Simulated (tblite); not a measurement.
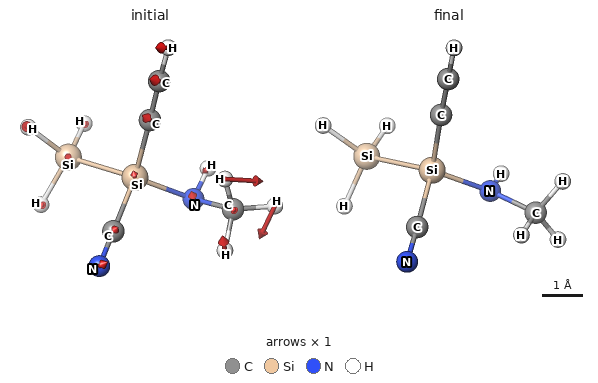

The structure of C4H8N2Si2 before (left) and after (right) a relaxation, at one scale. The red arrows give the displacements, at their true length.

Style: ball-and-stick. Shown at a tilt.

All numbers below come from GFN2-xTB geometry optimisation, gas phase in tblite 0.8.0. 

Q: Describe what moved and what it gained.

A: Over 88 geometry steps the energy falls by 70.6 kJ/mol. An H atom moves most after the best rigid fit: 1.12 Å. Largest moves by element: H 1.12 Å, C 0.43 Å, N 0.31 Å, Si 0.20 Å. Some distances before and after: Si–Si 2.199 → 2.306 Å, C–Si 1.812 → 1.879 Å, N–Si 1.784 → 1.722 Å, H–N 1.062 → 1.009 Å. Bond angles that change, for instance: Si–N–C 105.2° → 124.3°, Si–N–H 110.5° → 118.5°, N–C–H 105.0° → 112.3°.

Cost: the GFN2-xTB geometry optimisation behind this (16 atoms in its input) needed 1.2 s of wall time on one thread of Arm Neoverse N1, with a peak memory of 0.18 GiB. The host was shared, so the time is rough.
